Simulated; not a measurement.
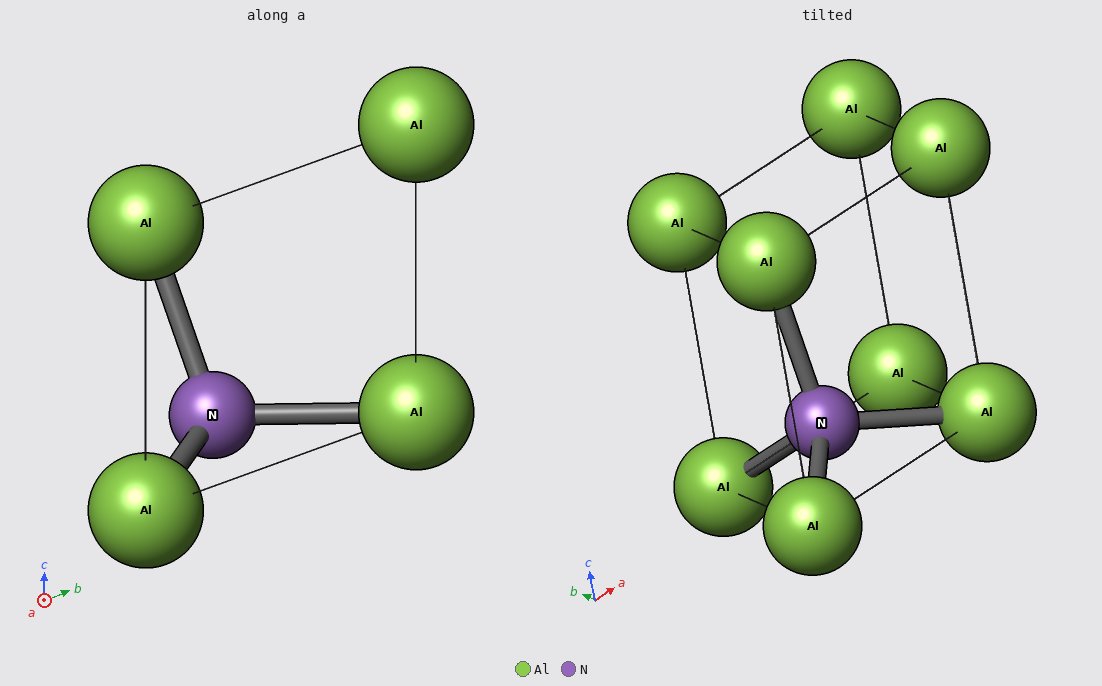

This ball-and-stick model is shown along the a axis and slightly off an axis. Atoms at the boundary of the simulation cell (the box) are drawn once for each face, edge or corner they touch.

Here is the input:
```yaml
crystal:
  lattice:
    - [0.0391562402, 2.1803351244, 2.1803351244]
    - [2.1803351244, 0.0391562402, 2.1803351244]
    - [2.1803351244, 2.1803351244, 0.0391562402]
  atoms:
    - { symbol: Al, position: [0.0012889231, 0.0012889231, 0.0012889231] }
    - { symbol: "N", position: [0.2487110769, 0.2487110769, 0.2487110769] }
kpoints:
  mp_grid: { grid: [8, 8, 8] }
hamiltonian:
  xc: r2scan
scf:
  occupations: { method: fixed }
dielectric: {}
```
Run as:
```sh
dft run input.yaml --threads 2 --pin off --max-ram 29491MiB --backend cpu --events-out ev --progress --plain --runs-dir out
```

Theory: DFT, r2SCAN, plane waves, PAW. Numerical settings: plane waves up to 500 eV, k-point mesh 8×8×8, no spin polarisation.

### Predict the gap.

An insulator at this level, with a gap of 3.87 eV, indirect; the smallest direct gap is 5.04 eV.

### Estimate ε∞.

ε∞ averages 4.2.

The cell started as a structure type filled with these elements by a generator (whether the compound takes this form wasn't checked). The cell was then strained or its atoms displaced on purpose. It was the input of a calculation with the program.

The run behind this (2 atoms in its input) needed 13 s of wall time on 2 threads of AMD EPYC 7R13 (Zen 3), with a peak memory of 0.7 GiB. The host was shared, and the program was a development build.
